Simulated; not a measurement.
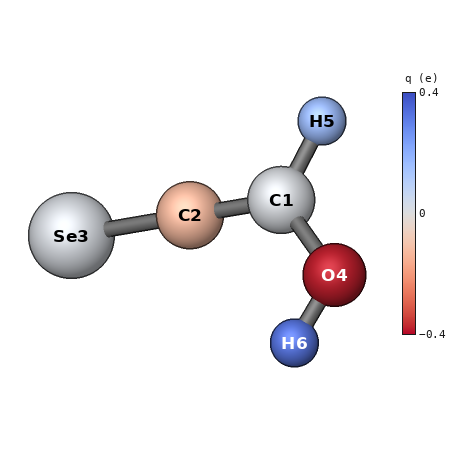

Atoms are coloured by their Mulliken charges. The geometry was computed by an optimisation with PBE0-D4/def2-TZVP. No frequency run is at hand to confirm it as a minimum. Level of theory: RKS PBE0-D4/def2-TZVP.

### Which atom carries the highest charge (most positive or least negative)?

H6 (0.32 e).

### And the lowest?

O4 (−0.38 e).

List the Mulliken charges.

```
atom  value (e)
  C1       0.01
  C2      −0.12
 Se3       0.01
  O4      −0.38
  H5       0.16
  H6       0.32
```

Mulliken values depend strongly on the basis set and can even reverse the polarity of a bond.

The PBE0-D4/def2-TZVP run behind this (6 atoms in its input) took 36 s on 2 threads of Arm Neoverse V1. The host was shared, so the time is rough. The program was a development build.
